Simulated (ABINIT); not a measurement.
# Quasiparticle gap of Te2Mo (P6_3/mmc) in ABINIT, part 2 of 3

How does a plane-wave GW calculation on Te2Mo (P6_3/mmc) run from the first input to the gap?

ABINIT 10.8.3; PBE and many-body steps on it, plane waves. Known limits of the many-body steps: not at the basis limit; no spin-orbit coupling; coarse k mesh.

So far. Step 2 (Ground state): The gap is indirect, with the least direct gap 0.21 eV higher.

## Step 3: Bands along the symmetry lines

Level of this step: DFT, PBE, plane waves, norm-conserving pseudopotentials (ABINIT).

Levels along a band path, at the cheap level, show where the edges lie and whether the meshes to come will hold them.

The input, run.abi:

```
acell 3*1.0 Angstrom
rprim 
  3.518200000003 -0.000000000001 0.000000000000
  -1.759100000001 3.046850575598 0.000000000000
  0.000000000000 0.000000000000 13.973600000000
ntypat 2
znucl 52 42
natom 6
typat 1 1 1 1 2 2
xred 
  0.333333333333 0.666666666667 0.621000000000
  0.666666666667 0.333333333333 0.121000000000
  0.333333333333 0.666666666667 0.879000000000
  0.666666666667 0.333333333333 0.379000000000
  0.333333333333 0.666666666667 0.250000000000
  0.666666666667 0.333333333333 0.750000000000
pp_dirpath "pseudos"
pseudos "Te.upf, Mo.upf"
ecut 39
iscf -2
irdden 1
kptopt 0
nkpt 30
kpt 
  0.00000000 0.00000000 0.00000000
  0.16666667 0.00000000 0.00000000
  0.33333333 0.00000000 0.00000000
  0.50000000 0.00000000 0.00000000
  0.44444444 0.11111111 0.00000000
  0.38888889 0.22222222 0.00000000
  0.33333333 0.33333333 0.00000000
  0.22222222 0.22222222 0.00000000
  0.11111111 0.11111111 0.00000000
  0.00000000 0.00000000 0.00000000
  0.00000000 0.00000000 0.16666667
  0.00000000 0.00000000 0.33333333
  0.00000000 0.00000000 0.50000000
  0.16666667 0.00000000 0.50000000
  0.33333333 0.00000000 0.50000000
  0.50000000 0.00000000 0.50000000
  0.44444444 0.11111111 0.50000000
  0.38888889 0.22222222 0.50000000
  0.33333333 0.33333333 0.50000000
  0.22222222 0.22222222 0.50000000
  0.11111111 0.11111111 0.50000000
  0.00000000 0.00000000 0.50000000
  0.50000000 0.00000000 0.50000000
  0.50000000 0.00000000 0.33333333
  0.50000000 0.00000000 0.16666667
  0.50000000 0.00000000 0.00000000
  0.33333333 0.33333333 0.50000000
  0.33333333 0.33333333 0.33333333
  0.33333333 0.33333333 0.16666667
  0.33333333 0.33333333 0.00000000
istwfk *1
nband 69
nbdbuf 2
tolwfr 1e-08
nstep 40
prtwf 0
prtvol 0
indata_prefix "in"
outdata_prefix "out"
tmpdata_prefix "tmp"
```

Command:

```bash
$ OMP_NUM_THREADS=1 mpirun -n 4 abinit run.abi > log
```

Numbers of over 12 decimals in the logs are rounded to 6 here.

Log:

```text
.Version 10.8.3 of ABINIT. v10.8.2 released Aug 2026.

 Symmetries : space group P6_3/m m c (#194); Bravais hP (primitive hexag.)
[... echo of the input left out ...]
== DATASET  1 ==================================================================
-   mpi_nproc: 4, omp_nthreads: 1 (-1 if OMP is not activated)

--- !DatasetInfo
iteration_state: {dtset: 1, }
dimensions: {natom: 6, nkpt: 30, mband: 69, nsppol: 1, nspinor: 1, nspden: 1, mpw: 11810, }
cutoff_energies: {ecut:  39.0, pawecutdg:  -1.0, }
electrons: {nelect:   1.24000000E+02, charge:   0.00000000E+00, occopt:   1.00000000E+00, tsmear:   1.00000000E-02, }

 Real(R)+Recip(G) space primitive vectors, cartesian coordinates (Bohr,Bohr^-1):
 R(1)=  6.6484345  0.0000000  0.0000000  G(1)=  0.1504113  0.0868400  0.0000000
 R(2)= -3.3242172  5.7577131  0.0000000  G(2)=  0.0000000  0.1736801  0.0000000
 R(3)=  0.0000000  0.0000000 26.4062770  G(3)=  0.0000000  0.0000000  0.0378698
 Unit cell volume ucvol=  1.0108264E+03 bohr^3
 Angles (23,13,12)=  9.00000000E+01  9.00000000E+01  1.20000000E+02 degrees

 getcut: wavevector=  0.0000  0.0000  0.0000  ngfft=  40  40 150
         ecut(hartree)=     39.000   => boxcut(ratio)=   2.02063

--- Pseudopotential description ------------------------------------------------
- Te Generated using ONCVPSP code by D. R. Hamann
- 52.00000  24.00000  220131                  znucl, zion, pspdat
12 -101130 3 -1 1294                          pspcod,pspxc,lmax,lloc,mmax
     nproj     2     2     2     2
  pspatm : epsatm=   28.89495404
         --- l  ekb(1:nproj) -->
             0    9.158100   -0.350391
             1    3.254928   -0.666646
             2   -3.247931   -0.911641
[...]
pspatm: atomic psp has been read  and splines computed

- Mo Generated using ONCVPSP code by D. R. Hamann
- 42.00000  14.00000  171031                  znucl, zion, pspdat
12 -101130 2 -1 1640                          pspcod,pspxc,lmax,lloc,mmax
     nproj     2     2     2     0
  pspatm : epsatm=   15.95693798
         --- l  ekb(1:nproj) -->
[...]
pspatm: atomic psp has been read  and splines computed

--------------------------------------------------------------------------------

================================================================================
 prteigrs : about to open file out_EIG
 Non-SCF case, kpt    1 (  0.00000  0.00000  0.00000), residuals and eigenvalues=
  8.58E-09  9.17E-09  3.94E-09  4.08E-09  2.53E-09  4.09E-09  3.64E-09  7.80E-09
  2.93E-09  4.57E-09  4.26E-09  7.58E-09  3.51E-09  2.87E-09  4.15E-09  4.20E-09
  9.07E-09  8.57E-09  2.39E-09  5.08E-09  4.24E-09  7.33E-09  2.25E-09  5.28E-09
[...]
4.52E-09  9.80E-09  4.54E-09  1.06E-07  4.67E-09
 -5.4938E+00 -5.4938E+00 -5.4938E+00 -5.4938E+00 -3.6576E+00 -3.6576E+00
 -3.6576E+00 -3.6576E+00 -3.6576E+00 -3.6576E+00 -3.6576E+00 -3.6576E+00
[...]
2.4169E-01  2.4169E-01  2.5018E-01  2.5018E-01  2.9753E-01  2.9753E-01
  3.5379E-01  3.6258E-01  4.0075E-01  4.0075E-01  4.0783E-01  4.4495E-01
[...]
--- !ResultsGS
iteration_state: {dtset: 1, }
comment   : Summary of ground state results
lattice_vectors:
- [  6.6484345,  -0.0000000,   0.0000000, ]
- [ -3.3242172,   5.7577131,   0.0000000, ]
- [  0.0000000,   0.0000000,  26.4062770, ]
lattice_lengths: [   6.64843,    6.64843,   26.40628, ]
lattice_angles: [ 90.000,  90.000, 120.000, ] # degrees, (23, 13, 12)
lattice_volume:   1.0108264E+03
convergence: {deltae:  0.000E+00, res2:  0.000E+00, residm:  9.995E-09, diffor:  0.000E+00, }
etotal    :  -1.26255479E+03
entropy   :   0.00000000E+00
fermie    :   3.64950872E-01
cartesian_stress_tensor: null
pressure_GPa: null
xred      :
- [  3.3333E-01,   6.6667E-01,   6.2100E-01, Te]
- [  6.6667E-01,   3.3333E-01,   1.2100E-01, Te]
- [  3.3333E-01,   6.6667E-01,   8.7900E-01, Te]
- [  6.6667E-01,   3.3333E-01,   3.7900E-01, Te]
- [  3.3333E-01,   6.6667E-01,   2.5000E-01, Mo]
- [  6.6667E-01,   3.3333E-01,   7.5000E-01, Mo]
cartesian_forces: null
force_length_stats: {min: null, max: null, mean: null, }

 Integrated electronic density in atomic spheres:
 ------------------------------------------------
 Atom  Sphere_radius  Integrated_density
[...]
================================================================================

 ----iterations are completed or convergence reached----

 Mean square residual over all n,k,spin=   53.322E-10; max=  99.955E-10
 reduced coordinates (array xred) for    6 atoms
[...]
0.333333333333      0.666666666667      0.250000000000
       0.666666666667      0.333333333333      0.750000000000

 cartesian coordinates (angstrom) at end:
    1      3.3e-13     2.031234     8.677606
    2      1.759100     1.015617     1.690806
    3      3.3e-13     2.031234    12.282794
    4      1.759100     1.015617     5.295994
    5      3.3e-13     2.031234     3.493400
    6      1.759100     1.015617    10.480200
 length scales=  1.889726125908  1.889726125908  1.889726125908 bohr
              =  1.000000000000  1.000000000000  1.000000000000 angstroms
 prteigrs : about to open file out_EIG
 Eigenvalues (hartree) for nkpt=  30  k points:
 kpt#   1, nband= 69, wtk=  1.00000, kpt=  0.0000  0.0000  0.0000 (reduced coord)
[...]
kpt#   2, nband= 69, wtk=  1.00000, kpt=  0.1667  0.0000  0.0000 (reduced coord)
[...]
kpt#   3, nband= 69, wtk=  1.00000, kpt=  0.3333  0.0000  0.0000 (reduced coord)
[...]
kpt#  29, nband= 69, wtk=  1.00000, kpt=  0.3333  0.3333  0.1667 (reduced coord)
[...]
0.41014    0.44179    0.45046    0.45046    0.50490
 kpt#  30, nband= 69, wtk=  1.00000, kpt=  0.3333  0.3333  0.0000 (reduced coord)
[...]
0.18575    0.19328    0.19328    0.19466    0.21028    0.22236    0.24169    0.24169
   0.25018    0.25018    0.29753    0.29753    0.35379    0.36258    0.40075    0.40075
   0.40783    0.44495    0.44983    0.44983    0.50816

== END DATASET(S) ==============================================================
================================================================================

 -outvars: echo values of variables after computation  --------
            nband          69
             nkpt          30
          spgroup         194
 [... the other variables as echoed above ...]

 Calculation completed.
```

Run time: 5 min. Hardware: 4 MPI ranks of Arm Neoverse V1, shared host; peak memory 0.74 GiB.

This step gave:

| Item | Value |
| --- | --- |
| gap | 0.7867 eV |
| k of the valence top | 0, 0, 0 |
| k of the conduction bottom | 0.2222, 0.2222, 0 |
| least direct gap | 1.039 eV |

The gap is 0.787 eV, −0.042 eV from the run before at this level.

The electronic bands at the labelled points (eV, zero at the top of the highest filled band):

```tsv
point	band 59	band 60	band 61	band 62	band 63	band 64	band 65	band 66
Γ	-1.01	-1.01	-0.33	0.00	2.91	2.91	3.04	3.04
M	-1.01	-0.95	-0.60	-0.31	1.27	1.33	1.46	1.79
K	-1.83	-1.83	-0.30	-0.06	0.97	0.97	1.17	2.18
Γ	-1.01	-1.01	-0.33	0.00	2.91	2.91	3.04	3.04
A	-1.03	-1.03	-0.08	-0.08	2.94	2.94	2.94	2.94
L	-0.96	-0.96	-0.46	-0.46	1.29	1.29	1.64	1.64
H	-2.00	-2.00	-0.21	-0.21	0.98	0.98	1.63	1.63
A	-1.03	-1.03	-0.08	-0.08	2.94	2.94	2.94	2.94
jump to L	-0.96	-0.96	-0.46	-0.46	1.29	1.29	1.64	1.64
M	-1.01	-0.95	-0.60	-0.31	1.27	1.33	1.46	1.79
jump to H	-2.00	-2.00	-0.21	-0.21	0.98	0.98	1.63	1.63
K	-1.83	-1.83	-0.30	-0.06	0.97	0.97	1.17	2.18
```

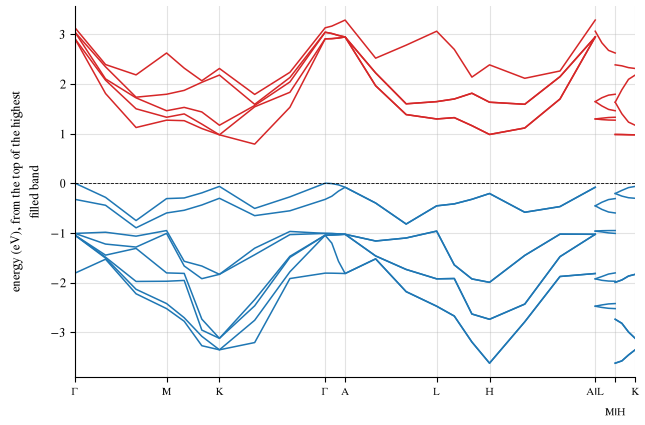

Electronic bands along the path; lines of filled and empty bands in two colours.

## Step 4: Empty states on the mesh, 3×3×1 mesh, 264 bands

The sums over transitions need many empty states on a uniform mesh; this step solves for them.

The input, run.abi:

```
acell 3*1.0 Angstrom
rprim 
  3.518200000003 -0.000000000001 0.000000000000
  -1.759100000001 3.046850575598 0.000000000000
  0.000000000000 0.000000000000 13.973600000000
ntypat 2
znucl 52 42
natom 6
typat 1 1 1 1 2 2
xred 
  0.333333333333 0.666666666667 0.621000000000
  0.666666666667 0.333333333333 0.121000000000
  0.333333333333 0.666666666667 0.879000000000
  0.666666666667 0.333333333333 0.379000000000
  0.333333333333 0.666666666667 0.250000000000
  0.666666666667 0.333333333333 0.750000000000
pp_dirpath "pseudos"
pseudos "Te.upf, Mo.upf"
ecut 39
ngkpt 3 3 1
nshiftk 1
shiftk 0 0 0
kptopt 1
chksymbreak 0
iscf -2
irdden 1
istwfk *1
nband 264
nbdbuf 24
tolwfr 1e-09
nstep 60
prtvol 0
indata_prefix "in"
outdata_prefix "out"
tmpdata_prefix "tmp"
```

Command:

```bash
$ OMP_NUM_THREADS=1 mpirun -n 3 abinit run.abi > log
```

Log:

```text
.Version 10.8.3 of ABINIT. v10.8.2 released Aug 2026.

 Symmetries : space group P6_3/m m c (#194); Bravais hP (primitive hexag.)
[... echo of the input left out ...]
== DATASET  1 ==================================================================
-   mpi_nproc: 3, omp_nthreads: 1 (-1 if OMP is not activated)

--- !DatasetInfo
iteration_state: {dtset: 1, }
dimensions: {natom: 6, nkpt: 3, mband: 264, nsppol: 1, nspinor: 1, nspden: 1, mpw: 11799, }
cutoff_energies: {ecut:  39.0, pawecutdg:  -1.0, }
electrons: {nelect:   1.24000000E+02, charge:   0.00000000E+00, occopt:   1.00000000E+00, tsmear:   1.00000000E-02, }

 Real(R)+Recip(G) space primitive vectors, cartesian coordinates (Bohr,Bohr^-1):
 R(1)=  6.6484345  0.0000000  0.0000000  G(1)=  0.1504113  0.0868400  0.0000000
 R(2)= -3.3242172  5.7577131  0.0000000  G(2)=  0.0000000  0.1736801  0.0000000
 R(3)=  0.0000000  0.0000000 26.4062770  G(3)=  0.0000000  0.0000000  0.0378698
 Unit cell volume ucvol=  1.0108264E+03 bohr^3
 Angles (23,13,12)=  9.00000000E+01  9.00000000E+01  1.20000000E+02 degrees

 getcut: wavevector=  0.0000  0.0000  0.0000  ngfft=  40  40 150
         ecut(hartree)=     39.000   => boxcut(ratio)=   2.02063

--- Pseudopotential description ------------------------------------------------
- Te Generated using ONCVPSP code by D. R. Hamann
- 52.00000  24.00000  220131                  znucl, zion, pspdat
12 -101130 3 -1 1294                          pspcod,pspxc,lmax,lloc,mmax
     nproj     2     2     2     2
  pspatm : epsatm=   28.89495404
         --- l  ekb(1:nproj) -->
             0    9.158100   -0.350391
             1    3.254928   -0.666646
             2   -3.247931   -0.911641
[...]
pspatm: atomic psp has been read  and splines computed

- Mo Generated using ONCVPSP code by D. R. Hamann
- 42.00000  14.00000  171031                  znucl, zion, pspdat
12 -101130 2 -1 1640                          pspcod,pspxc,lmax,lloc,mmax
     nproj     2     2     2     0
  pspatm : epsatm=   15.95693798
         --- l  ekb(1:nproj) -->
[...]
pspatm: atomic psp has been read  and splines computed

--------------------------------------------------------------------------------

================================================================================
 prteigrs : about to open file out_EIG
 Non-SCF case, kpt    1 (  0.00000  0.00000  0.00000), residuals and eigenvalues=
  7.83E-10  8.19E-10  6.94E-10  7.28E-10  4.36E-10  8.41E-10  2.01E-10  3.08E-10
  2.94E-10  4.41E-10  2.98E-10  7.86E-10  3.78E-10  3.13E-10  3.02E-10  4.58E-10
  5.89E-10  2.39E-10  5.32E-10  6.68E-10  3.24E-10  5.69E-10  4.12E-10  5.79E-10
[...]
-5.4938E+00 -5.4938E+00 -5.4938E+00 -5.4938E+00 -3.6576E+00 -3.6576E+00
 -3.6576E+00 -3.6576E+00 -3.6576E+00 -3.6576E+00 -3.6576E+00 -3.6576E+00
 -3.6552E+00 -3.6552E+00 -3.6552E+00 -3.6552E+00 -1.8705E+00 -1.8705E+00
[...]
2.4147E+00  2.4150E+00  2.4150E+00  2.4156E+00  2.4157E+00  2.4241E+00
  2.4283E+00  2.4358E+00  2.4430E+00  2.4452E+00  2.4487E+00  2.4554E+00
 prteigrs : prtvol=0 or 1, do not print more k-points.

--- !ResultsGS
iteration_state: {dtset: 1, }
comment   : Summary of ground state results
lattice_vectors:
- [  6.6484345,  -0.0000000,   0.0000000, ]
- [ -3.3242172,   5.7577131,   0.0000000, ]
- [  0.0000000,   0.0000000,  26.4062770, ]
lattice_lengths: [   6.64843,    6.64843,   26.40628, ]
lattice_angles: [ 90.000,  90.000, 120.000, ] # degrees, (23, 13, 12)
lattice_volume:   1.0108264E+03
convergence: {deltae:  0.000E+00, res2:  0.000E+00, residm:  9.954E-10, diffor:  0.000E+00, }
etotal    :  -1.26255479E+03
entropy   :   0.00000000E+00
fermie    :   3.64950872E-01
cartesian_stress_tensor: null
pressure_GPa: null
xred      :
- [  3.3333E-01,   6.6667E-01,   6.2100E-01, Te]
- [  6.6667E-01,   3.3333E-01,   1.2100E-01, Te]
- [  3.3333E-01,   6.6667E-01,   8.7900E-01, Te]
- [  6.6667E-01,   3.3333E-01,   3.7900E-01, Te]
- [  3.3333E-01,   6.6667E-01,   2.5000E-01, Mo]
- [  6.6667E-01,   3.3333E-01,   7.5000E-01, Mo]
cartesian_forces: null
force_length_stats: {min: null, max: null, mean: null, }

 Integrated electronic density in atomic spheres:
 ------------------------------------------------
 Atom  Sphere_radius  Integrated_density
[...]
================================================================================

 ----iterations are completed or convergence reached----

 Mean square residual over all n,k,spin=   47.057E-11; max=  99.540E-11
 reduced coordinates (array xred) for    6 atoms
[...]
0.333333333333      0.666666666667      0.250000000000
       0.666666666667      0.333333333333      0.750000000000

 cartesian coordinates (angstrom) at end:
    1      3.3e-13     2.031234     8.677606
    2      1.759100     1.015617     1.690806
    3      3.3e-13     2.031234    12.282794
    4      1.759100     1.015617     5.295994
    5      3.3e-13     2.031234     3.493400
    6      1.759100     1.015617    10.480200
 length scales=  1.889726125908  1.889726125908  1.889726125908 bohr
              =  1.000000000000  1.000000000000  1.000000000000 angstroms
 prteigrs : about to open file out_EIG
 Eigenvalues (hartree) for nkpt=   3  k points:
 kpt#   1, nband=264, wtk=  0.11111, kpt=  0.0000  0.0000  0.0000 (reduced coord)
[...]
2.38635    2.40784    2.41112    2.41112    2.41469    2.41495    2.41495    2.41563
   2.41572    2.42406    2.42828    2.43583    2.44299    2.44517    2.44871    2.45537
 prteigrs : prtvol=0 or 1, do not print more k-points.

== END DATASET(S) ==============================================================
================================================================================

 -outvars: echo values of variables after computation  --------
            nband         264
             nkpt           3
          spgroup         194
 [... the other variables as echoed above ...]

 Calculation completed.
```

It took 3.5 min on 3 MPI ranks; peak memory 0.45 GiB; 11 min of CPU time.

Numbers from this step:

```yaml
gap: 0.9742 eV
k_of_the_valence_top: 0, 0, 0
k_of_the_conduction_bottom: 0.3333, 0.3333, 0
least_direct_gap: 1.039 eV
k_points_computed: 3
lowest_point_of_the_top_converged_band_above_the_valence_top: 52.9414 eV
```

On this mesh the gap is 0.974 eV. The earlier step found 0.829 eV, so this mesh misses an edge.

## Step 5: Screening, 3×3×1 mesh, 240 bands, screening to 130.6 eV

The RPA dielectric matrix is built and inverted for each q.

This step: RPA screening on PBE, plane waves, norm-conserving pseudopotentials.

Changes to run.abi since step 4:

```diff
@@ -24,10 +24,11 @@
 chksymbreak 0
-iscf -2
-irdden 1
 istwfk *1
-nband 264
-nbdbuf 24
-tolwfr 1e-09
-nstep 60
-prtvol 0
+occopt 1
+irdwfk 1
+optdriver 3
+nband 240
+ecuteps 4.8
+inclvkb 2
+awtr 1
+symchi 1
 indata_prefix "in"
```

Command:

```bash
$ OMP_NUM_THREADS=1 mpirun -n 4 abinit run.abi > log
```

Log:

```text
.Version 10.8.3 of ABINIT. v10.8.2 released Aug 2026.

 Symmetries : space group P6_3/m m c (#194); Bravais hP (primitive hexag.)
[... echo of the input left out ...]
== DATASET  1 ==================================================================
-   mpi_nproc: 4, omp_nthreads: 1 (-1 if OMP is not activated)

--- !DatasetInfo
iteration_state: {dtset: 1, }
dimensions: {natom: 6, nkpt: 3, mband: 240, nsppol: 1, nspinor: 1, nspden: 1, mpw: 11799, }
cutoff_energies: {ecut:  39.0, pawecutdg:  -1.0, }
electrons: {nelect:   1.24000000E+02, charge:   0.00000000E+00, occopt:   1.00000000E+00, tsmear:   1.00000000E-02, }

 SCREENING: Calculation of the susceptibility and dielectric matrices

 Based on a program developped by R.W. Godby, V. Olevano, G. Onida, and L. Reining.
 Incorporated in ABINIT by V. Olevano, G.-M. Rignanese, and M. Torrent.
.Using double precision arithmetic ; gwpc =  8

[... cell and pseudopotentials left out ...]
--------------------------------------------------------------------------------

 ==== K-mesh for the wavefunctions ====
 Number of points in the irreducible wedge :     3
[... list of points left out ...]
 Together with 24 symmetry operations and time-reversal symmetry
 yields     9 points in the full Brillouin Zone.

 ==== Q-mesh for the screening function ====
 Number of points in the irreducible wedge :     3
[... list of points left out ...]
 Together with 24 symmetry operations and time-reversal symmetry
 yields     9 points in the full Brillouin Zone.

 setmesh: FFT mesh size selected  =    24x   24x  108
          total number of points  =        62208

 vcoul_init : cutoff-mode = AUXILIARY_FUNCTION
 q-points for optical limit:   1
     1)      0.000010    0.000020    0.000030

- screening: taking advantage of time-reversal symmetry
- Maximum band index for partially occupied states nbvw = 62
- Remaining bands to be divided among processors   nbcw = 178
- Number of bands treated by each node ~44

 Number of electrons calculated from density =  124.0000; Expected =  124.0000
 average of density, n =  0.122672
 r_s =    1.2485
 omega_plasma =   33.7853 [eV]

 calculating chi0 at frequencies [eV] :
  1    0.000000E+00    0.000000E+00
  2    0.000000E+00    3.378533E+01

--------------------------------------------------------------------------------
  q-point number  1        q = ( 0.000000, 0.000000, 0.000000) [r.l.u.]
--------------------------------------------------------------------------------
[... chi0 elements left out ...]
 For q-point:  0.000010 0.000020 0.000030
  dielectric constant =  20.3861
  dielectric constant without local fields =  23.1218

  Average fulfillment of the sum rule on Im[epsilon] for q-point    1 :     67.36  [%]
[... wings left out ...]
  q-point number  2        q = ( 0.333333, 0.000000, 0.000000) [r.l.u.]
--------------------------------------------------------------------------------
[... chi0 elements left out ...]
  Average fulfillment of the sum rule on Im[epsilon] for q-point    2 :     63.40  [%]

 [... 1 further q-points ...]
```

It took 3.2 min on 4 MPI ranks; peak memory 2.4 GiB; 13 min of CPU time.

Numbers from this step:

- ε∞ with local fields, on this mesh, along the program's q direction: 20.39
- the same without local fields: 23.12
- plasma frequency: 33.79 eV
- plane waves in the screening matrix: 525

Local fields lower ε∞ by 12 %. On a Γ-centred mesh this coarse the value itself is usually too large, while a short band sum pulls it down.

[end of part 2 of 3]

[Paths, hosts, dates, memory and timing lines, banners, echoed tables and standing remarks are left out of the program output.]

[Logs are printed without paths, hosts, clocks, repeated set-up lines and the standing remarks that a program may print on its own settings, such as how far it seeks lower states.]

[Runs of the session that timed out or met a known fault of the program may be left out.]

[Hosts, paths, dates, database ids (printed as entryN), source tags and the programs' standing remarks are cut or masked in the printed files.]

[G0W0 gaps are taken among the corrected bands and points alone; a level outside them can change the order at an edge.]

[Where the unnamed code stands beside ABINIT at settings called matched, ABINIT's density can come from a denser mesh and the files from another edition; pairs whose starting gaps differed by over 0.03 eV were left out, so agreement reads better than it is.]
